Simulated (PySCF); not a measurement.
## Run report: C2H4GaN, single-point calculation

The run: single-point calculation of C2H4GaN, SMILES N=C=[CH][GaH2]. Method and program: B2PLYP/def2-SVP, RKS (PySCF 2.14.0).

The geometry comes from this level: PBE0-D4/def2-TZVP.

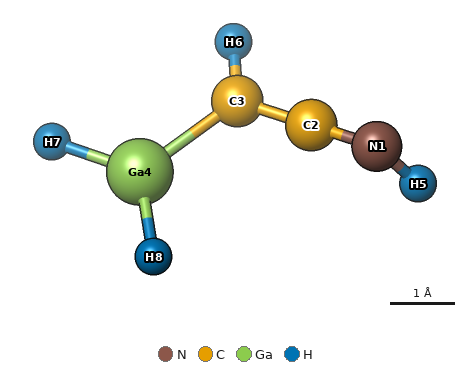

*The structure (ball-and-stick view, seen at a tilt; atoms are numbered from 1 in the order of the input). Sticks mark near contacts.*

Bond lengths as drawn: C–C 1.31 Å, C–Ga 1.93 Å, C–H 1.08 Å, C–N 1.21 Å, Ga–H 1.56 Å and H–N 1.01 Å.

**Key numbers**

```csv
quantity,value
outcome,converged
total energy,−2057.306673 hartree
SCF energy,−2057.093958 hartree
basis functions,94
HOMO,−7.92 eV
LUMO,−0.40 eV
dipole moment,1.58 D
hardware,"1 thread of Arm Neoverse V1, 112 GiB of memory available, shared host"
wall time,27 s
peak memory,0.48 GiB
```

**Input (run.py)**
```python
from pyscf import gto, dft, mp

mol = gto.M(
    atom='mol.xyz',
    max_memory=1860,
    spin=0,
    basis='def2-svp',
    verbose=3,
)

mf = dft.RKS(mol)
mf.xc = '0.53*HF + 0.47*B88, 0.73*LYP'
mf.conv_tol = 1e-10
mf.grids.level = 5
mf.kernel()
if not mf.converged:
    mf = mf.newton().run(mf.mo_coeff, mf.mo_occ)

pt = mp.MP2(mf, frozen=12).run()
e_tot = mf.e_tot + 0.27 * pt.e_corr
print('PT2 part  %.8f' % (0.27 * pt.e_corr))
print(f'total energy: {e_tot:.8f} hartree')
```

**File mol.xyz**
```
8

N      0.336900     2.061700    -0.854600
C      0.365600     1.114900    -0.096000
C      0.472300     0.025700     0.622800
Ga    -0.381300    -1.593600     0.007200
H     -0.411400     2.740600    -0.770200
H      1.040500     0.073900     1.545200
H     -0.231900    -2.886400     0.876300
H     -1.190600    -1.536800    -1.330700
```

Run as:
```bash
OMP_NUM_THREADS=1 python run.py
```

**Output**
```
converged SCF energy = -2057.09395796168
E(RMP2) = -2057.88179230035  E_corr = -0.787834338671506
E(SCS-RMP2) = -2057.85129795982  E_corr = -0.757339998142673
PT2 part  -0.21271527
total energy: -2057.30667323 hartree
```

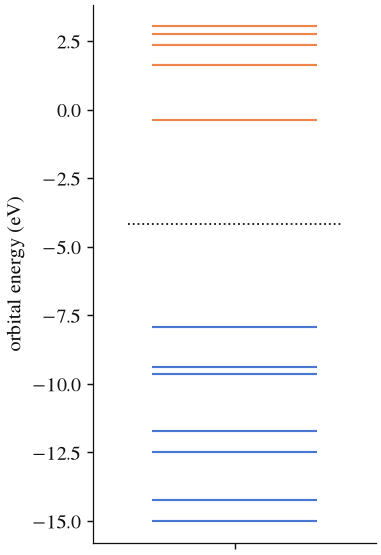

*Orbital energies near the frontier; the dotted line parts filled from empty levels, and levels within 0.02 eV of each other stand side by side.*

Highest filled −7.92 eV, lowest empty −0.40 eV, 7.52 eV apart.
